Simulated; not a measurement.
# How bonds meet in 68TiO₂–32SiO₂ (mol %) glass

A 68TiO₂–32SiO₂ (mol %) glass at 3.14 g/cm³. 84 atoms were melted at 4000 K with the pair potential of Pedone and co-workers (2006) and cooled to 300 K at 10 K/ps. After that cell and atoms were relaxed with PBE.

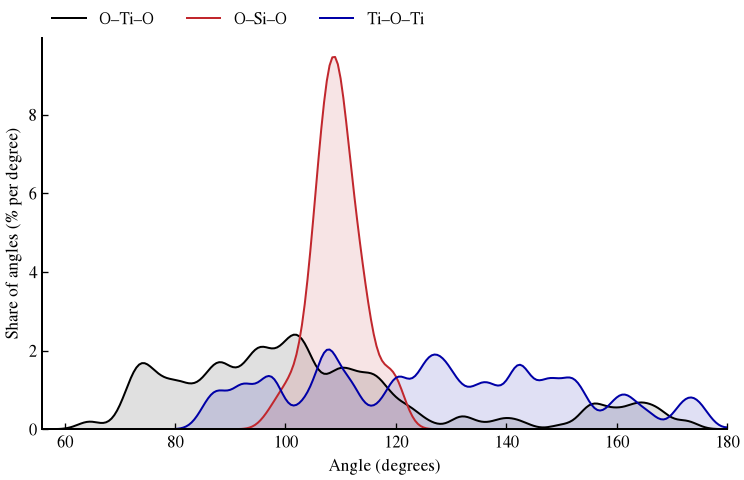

The O–Ti–O angles average 105.3° with a standard deviation of 25.8°; 7 of the 19 Ti atoms have five neighbours, 7 six and 5 four, counted to 2.8 Å. The O–Si–O angles average 109.4° with a standard deviation of 4.5°; nearly all Si atoms have four neighbours. The Ti–O–Ti angles average 127.1° with a standard deviation of 24.0°. The curves are smoothed by 2°.

Unless a measurement is named, the values are calculated.

Run time: 5.8 min on 4 threads of Arm Neoverse V2, shared host (cell relaxation, PBE, Ti19Si9O56, 84 atoms, k-mesh 1×1×1, cutoff 420 eV).
